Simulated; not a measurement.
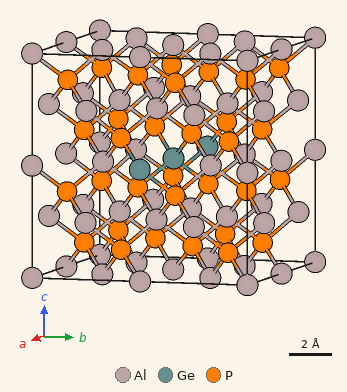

This is the input geometry for a relaxation of a defect cell of composition Al30Ge2P32. The picture is a ball-and-stick view of the cell of the calculation, seen slightly off an axis.

All numbers below come from DFT, PBEsol, PAW, plane waves.

(plane-wave cutoff 420 eV; k-point mesh 1 × 1 × 1; mesh shifted by (0.25, 0.25, 0.25); no spin polarisation; atoms relaxed in a fixed cell; force threshold 0.03 eV/Å; at most 80 steps)

```
Al Ge P
1.0
    10.94000    0.00000    0.00000
     0.00000   10.94000    0.00000
     0.00000    0.00000   10.94000
Al Ge P
30 2 32
Direct
  0.00038 0.00021 0.00027
  0.99998 0.99953 0.50048
  0.99911 0.50103 0.00023
  0.50019 0.00140 0.99982
  0.49911 0.00016 0.50307
  0.50077 0.49828 0.00246
  0.25030 0.24942 0.99904
  0.24899 0.24611 0.50274
  0.24988 0.75142 0.00104
  0.24895 0.75125 0.49705
  0.74838 0.24654 0.99817
  0.74774 0.25003 0.50040
  0.75074 0.74912 0.99850
  0.74892 0.75069 0.50004
  0.24810 0.00073 0.24859
  0.24739 0.99868 0.74611
  0.24866 0.50142 0.24834
  0.24921 0.49808 0.74877
  0.74850 0.99895 0.25054
  0.75252 0.99942 0.74968
  0.74654 0.49799 0.24988
  0.75019 0.50168 0.74671
  0.00172 0.24832 0.25390
  0.00050 0.25170 0.75274
  0.99957 0.75105 0.25125
  0.00134 0.75373 0.74995
  0.50064 0.24976 0.25322
  0.49943 0.24899 0.74873
  0.50162 0.74805 0.24618
  0.50252 0.75112 0.75097
  0.99827 0.49940 0.49869
  0.50252 0.50035 0.49760
  0.12484 0.12529 0.12680
  0.12537 0.12514 0.62260
  0.12655 0.62121 0.12610
  0.12480 0.62821 0.62613
  0.62226 0.12353 0.12344
  0.62570 0.12390 0.62571
  0.62441 0.62746 0.12367
  0.62486 0.62260 0.62481
  0.37449 0.37581 0.12510
  0.37598 0.37368 0.62369
  0.37929 0.87532 0.12154
  0.37606 0.87184 0.62615
  0.87400 0.37348 0.12497
  0.87495 0.37275 0.62243
  0.87457 0.87095 0.12744
  0.87802 0.87583 0.62331
  0.37461 0.12610 0.37279
  0.37611 0.12738 0.87700
  0.37782 0.62266 0.37472
  0.37512 0.62441 0.87442
  0.87642 0.12297 0.37627
  0.87361 0.12600 0.87365
  0.87301 0.62438 0.37394
  0.87363 0.62483 0.87662
  0.12317 0.37886 0.37661
  0.12401 0.37260 0.87178
  0.12368 0.87578 0.37605
  0.12539 0.87260 0.87439
  0.62706 0.37291 0.37781
  0.62663 0.37385 0.87761
  0.62489 0.87731 0.37811
  0.62527 0.87327 0.87421
```

Q: Where does the relaxation end?

A: Over 3 geometry steps the energy falls by 0.593 eV per cell of the calculation. The largest force component goes from 0.76 to 0.01 eV/Å. P57 moves most: 0.093 Å along [3 −2 −1]. Largest moves by element: P 0.093 Å, Ge 0.088 Å, Al 0.069 Å. The lattice vectors keep their values. Among the contacts that change: Al16–P50 2.453 → 2.367 Å, Al29–P63 2.429 → 2.358 Å, Al17–P35 2.300 → 2.368 Å, Al22–P62 2.415 → 2.350 Å. Bond angles that change, for instance: Al17–P51–Ge32 111.2° → 105.7°, Al8–P57–Al23 106.2° → 110.0°, Al23–P57–Ge31 109.8° → 106.2°.

The end point in the same view:

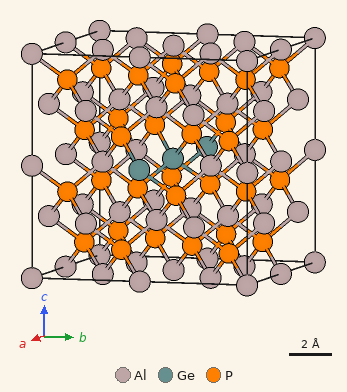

Run time: the PBEsol relaxation behind this (64 atoms in its input) needed 5.3 s on one NVIDIA GB300 GPU, with 8 threads of Arm Neoverse V2. The command was `dft run in.yaml --threads 8 --pin off --max-ram 118750MiB --runs-dir r --events-out ev --progress --plain --backend cuda --devices 0,`. The host was shared, and the program was a development build.
